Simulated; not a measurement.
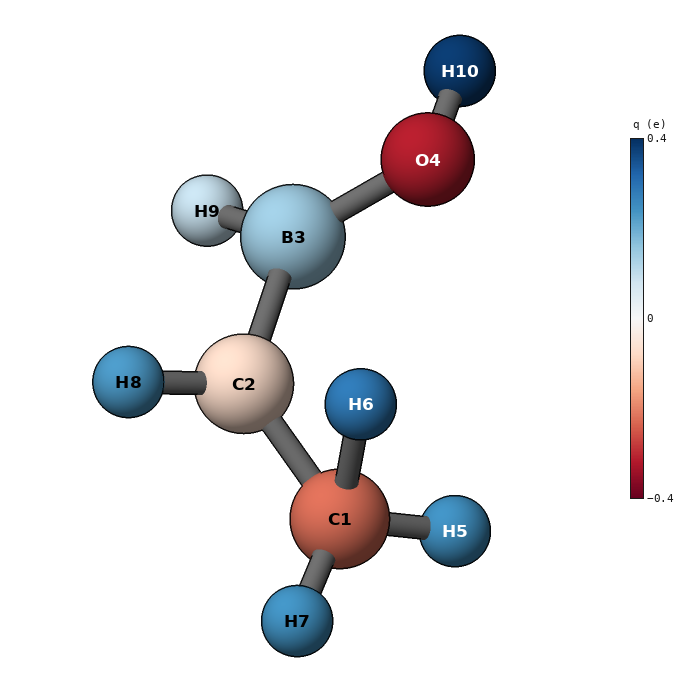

Atoms are coloured by their Mulliken charges. The species has charge +1 and is a spin singlet. Computed geometry: PBE0-D4/def2-TZVP optimisation. No frequency run is at hand to confirm it as a minimum. Properties computed with RKS PBE0-D4/def2-TZVP.

Give the Mulliken charges atom by atom.

```json
{"atom": "C1", "value (e)": "−0.22"}
{"atom": "C2", "value (e)": "−0.07"}
{"atom": "B3", "value (e)": "0.14"}
{"atom": "O4", "value (e)": "−0.31"}
{"atom": "H5", "value (e)": "0.24"}
{"atom": "H6", "value (e)": "0.28"}
{"atom": "H7", "value (e)": "0.24"}
{"atom": "H8", "value (e)": "0.23"}
{"atom": "H9", "value (e)": "0.09"}
{"atom": "H10", "value (e)": "0.38"}
```

Mulliken values depend strongly on the basis set and can even reverse the polarity of a bond.

The PBE0-D4/def2-TZVP relaxation behind this (10 atoms in its input) took 1.9 min of wall time on 2 threads of Arm Neoverse V1. The host was shared, so the time is rough. The program was a development build.
